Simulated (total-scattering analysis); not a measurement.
# Coordination and bond angles in amorphous Cu

The sample is amorphous Cu at 300 K, 500 atoms in a periodic box. The method: classical molecular dynamics, EAM Cu potential (Mishin et al., Phys. Rev. B 63, 224106 (2001)). The density is 8.57 g/cm³. All curves are averages over 8.0 ps. How it was made: 500 atoms placed at random at 7.99 g/cm³, melted at 1830 K for 8 ps, cooled at 500 K/ps. So fast a quench leaves no time for crystals.

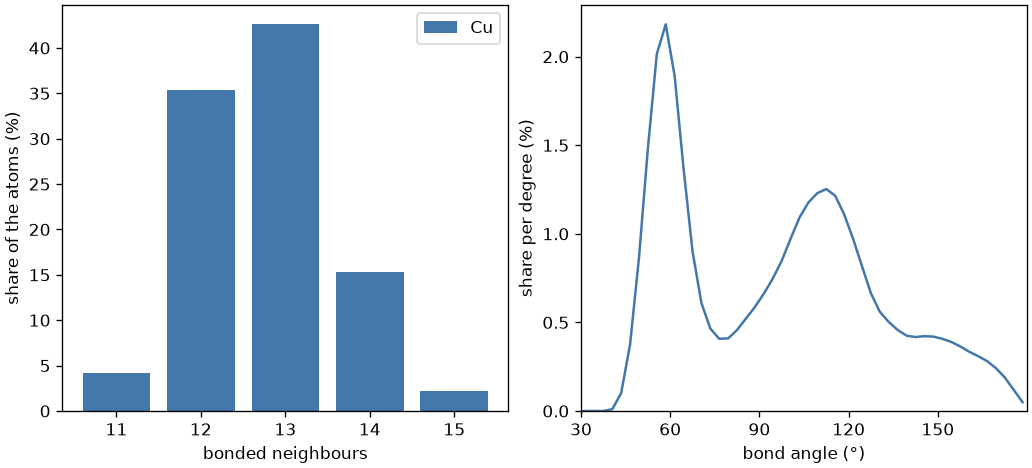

Two atoms count as bonded up to 3.32 Å for Cu–Cu, the first minimum of their pair function. 43 % of the Cu atoms have 13 neighbours (12.76 on average). The angles between two bonds at an atom cluster around 58° and 112°. An angle near 60° belongs to three atoms that are all neighbours of one another, as in dense packings.

Unless a measurement is named, the values are calculated.

The run (LAMMPS, dynamics of 13126 steps in all, Cu, 500 atoms) took 11 s on 1 thread of Arm Neoverse V1, shared host.
